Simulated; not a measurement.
# Ti2Rh: one candidate of a structure search

The task: take a trial cell of Ti2Rh to zero force and stress.

Method: DFT PBE, scalar-relativistic, plane waves, PAW.

## (1) The system as given

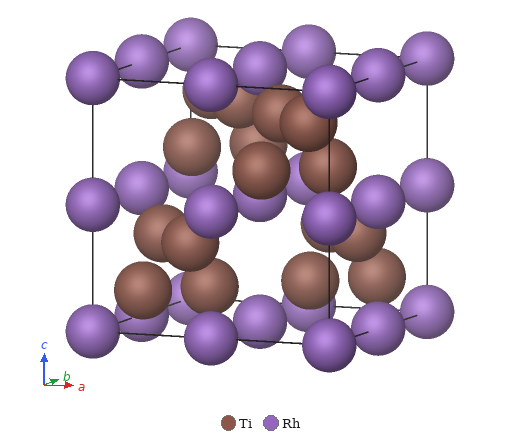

The starting structure, seen slightly off an axis (titanium brown, rhodium purple). Atoms on the faces are drawn again on the opposite ones. The cell drawn here is the conventional one.

Structure file:

```
Ti Rh
1.0
     0.00000    3.65162    3.65162
     3.65162    0.00000    3.65162
     3.65162    3.65162    0.00000
Ti Rh
4 2
Direct
  0.84954 0.84954 0.84954
  0.84954 0.84954 0.45137
  0.84954 0.45137 0.84954
  0.45137 0.84954 0.84954
  0.50000 0.50000 0.50000
  0.00000 0.00000 0.00000
```

The cell is invented: random cell by space group and Wyckoff sites (F-43m, No. 216). The dimensions are guesses.

## (2) Probe: one point on a coarse mesh

Contents of input.yaml:

```yaml
crystal:
  lattice:
    - [0.0, 3.65161536, 3.65161536]
    - [3.65161536, 0.0, 3.65161536]
    - [3.65161536, 3.65161536, 0.0]
  atoms:
    - { symbol: Ti, position: [0.84954388, 0.84954388, 0.84954388] }
    - { symbol: Ti, position: [0.84954388, 0.84954388, 0.45136837] }
    - { symbol: Ti, position: [0.84954388, 0.45136837, 0.84954388] }
    - { symbol: Ti, position: [0.45136837, 0.84954388, 0.84954388] }
    - { symbol: Rh, position: [0.5, 0.5, 0.5] }
    - { symbol: Rh, position: [0.0, 0.0, 0.0] }
basis:
  ecutwfc: 420
kpoints:
  mp_grid: { grid: [4, 4, 4] }
hamiltonian:
  xc: pbe
scf:
  occupations: { method: gaussian, width: 0.1 }
  lower_state_search: "off"
output:
  forces: true
  stress: true
  eigenvalues: true
```

Started as:

```console
$ dft run input.yaml --threads 1 --pin off --max-ram 2560MiB --backend cpu --events-out ev --progress --plain --runs-dir out
```

What it wrote, cut to the lines that bear on the results:

```text
[...]
SCF converged after 9 iterations
Free energy (F): -22784.938164 eV
[...]
E sigma→0 (E₀):  -22784.916789 eV
Entropy (-TS):   -0.042750 eV (-7.125 meV/atom)
Fermi energy:    15.360925 eV
[...]
--- Forces (eV/Å), atoms counted from 1 ---
  atom   1  Ti    -0.95526516    -0.95526516    -0.95526516
  atom   2  Ti     0.95526516     0.95526516    -0.95526516
  atom   3  Ti     0.95526516    -0.95526516     0.95526516
  atom   4  Ti    -0.95526516     0.95526516     0.95526516
  atom   5  Rh     0.00000000    -0.00000000    -0.00000000
  atom   6  Rh     0.00000000    -0.00000000     0.00000000
[...]
--- Stress (GPa, compression-positive) ---
       72.892062      -0.000000      -0.000000
       -0.000000      72.892062       0.000000
       -0.000000       0.000000      72.892062
  P = ⅓ Tr σ = 72.8921 GPa (728.921 kbar)
--- Band table (eV; the first three rows and the last of 8) ---
[...]
```

It took 4.5 s on 1 thread of Arm Neoverse V2, shared host; peak memory 0.33 GiB.

The probe gives pressure 72.9 GPa, largest force 1.65 eV/Å, gap on this mesh none (metal). A cheap, loose relaxation comes first.

(Part 1 of 3 ends here.)
